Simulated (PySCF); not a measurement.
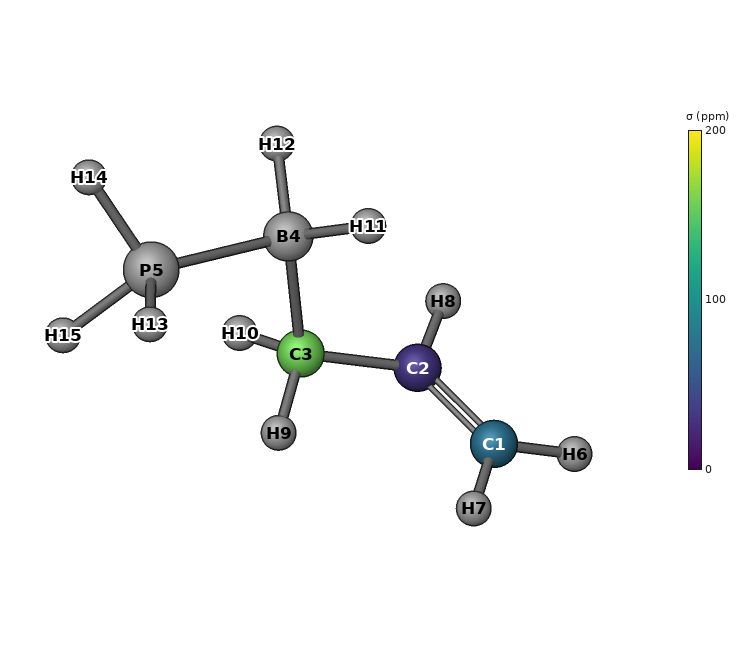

Atoms are coloured by their isotropic NMR shieldings (C only, the others grey). Geometry: a frame of a GFN2-xTB molecular-dynamics simulation, not a minimum. Level of theory: GIAO PBE0/pcSseg-1 NMR shielding, non-relativistic, gas phase (PySCF 2.14.0).

List the isotropic NMR shieldings of the C atoms.

| atom | σ (ppm) |
| --- | --- |
| C1 | 72.9 |
| C2 | 31.7 |
| C3 | 156.3 |

Timing: the PBE0/pcSseg-1 NMR shielding run behind this (15 atoms in its input) took 77 s (wall time) on one thread (processor not recorded).
